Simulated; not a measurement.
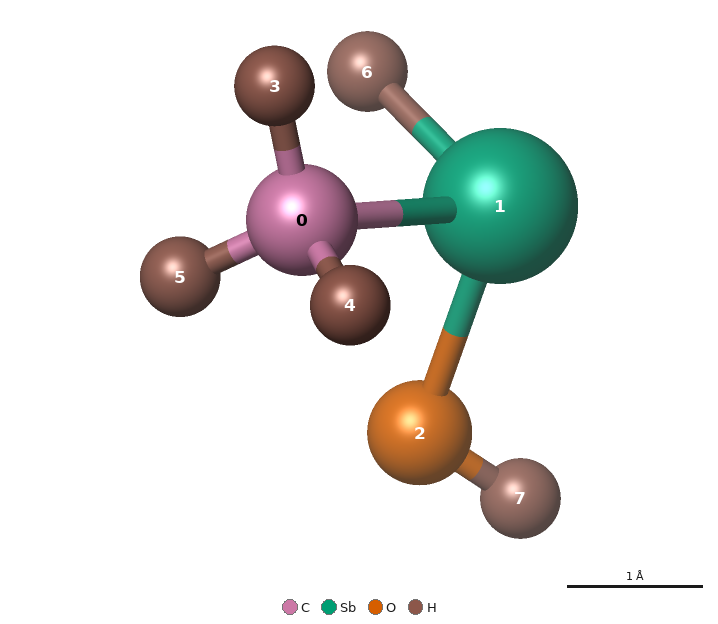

The picture shows the input geometry. Atoms are numbered from 0, in the order of the input.

Input:

```yaml
crystal:
  periodic: [false, false, false]
  atoms:
    - {symbol: C, position_ang: [-0.716805, 0.886101, -0.309704]}
    - {symbol: Sb, position_ang: [0.912691, 0.033580, 0.788791]}
    - {symbol: O, position_ang: [0.358003, -1.819492, 0.378431]}
    - {symbol: H, position_ang: [-0.464659, 1.899552, -0.625771]}
    - {symbol: H, position_ang: [-1.607583, 0.913152, 0.317005]}
    - {symbol: H, position_ang: [-0.899574, 0.262285, -1.184370]}
    - {symbol: H, position_ang: [1.984782, 0.160598, -0.549638]}
    - {symbol: H, position_ang: [0.525446, -2.392976, 1.129559]}
basis:
  gaussian: {orbitals: def2-SVP}
hamiltonian: {xc: {name: r2SCAN}, dispersion: d3bj}
md: {timestep: 0.5 fs, n_steps: 20, ensemble: nvt_langevin, temperature: 1000, initial_velocities: maxwell_boltzmann, friction: 0.01, seed: 373}
```

It was started with:

```sh
dft run in.yaml --threads 2 --pin off --events-out ev --progress --plain --max-ram 4352MiB
```

Result (its end):

```
mean field -9700.54581357 eV, -356.4884833824 hartree, gradient 1.5e-5 eV, S^2 0.000000; 1 other end points of the search recorded, 0 dependent functions left out
the calculation of the forces begins
reference -9700.54582222 eV, -356.4884837006 hartree; 21, 21 occupied and 58, 58 virtual orbitals, 907 factors
md step    20: t =    10.00 fs  T =   616.4 K  F+E_penalty+E_count = -9700.58426155 eV  E_kin = 0.637412 eV  (29 SCF iters)
Total energy: -9700.58427021 eV, -356.4898966380 hartree
Atom 0 at    -0.628175     0.871188    -0.317216 Å, force    -0.307315     2.578374     0.863278 eV/Å
Atom 1 at     0.920039     0.055288     0.775838 Å, force     1.987504    -0.941299     1.215828 eV/Å
Atom 2 at     0.246149    -1.861209     0.418679 Å, force    -0.269233     1.637424    -1.002429 eV/Å
Atom 3 at    -0.417883     1.916475    -0.694402 Å, force    -0.282604    -1.206562     0.088553 eV/Å
Atom 4 at    -1.538435     0.784392     0.272311 Å, force    -0.368668     0.060149    -0.120822 eV/Å
Atom 5 at    -0.454516     0.069190    -0.953086 Å, force    -0.940945    -1.238340    -2.636803 eV/Å
Atom 6 at     1.955912     0.032126    -0.647720 Å, force    -0.157304     0.191204     0.340627 eV/Å
Atom 7 at     0.548783    -2.273366     1.207491 Å, force     0.338565    -1.080949     1.251769 eV/Å
Dipole moment:     0.027626     0.296387     0.241400 e Å
```

The run converged.

Timing: the run behind this (8 atoms in its input) took 41 s of wall time on 2 threads of Arm Neoverse V2. The host was shared, so the time is rough. The program was a development build.
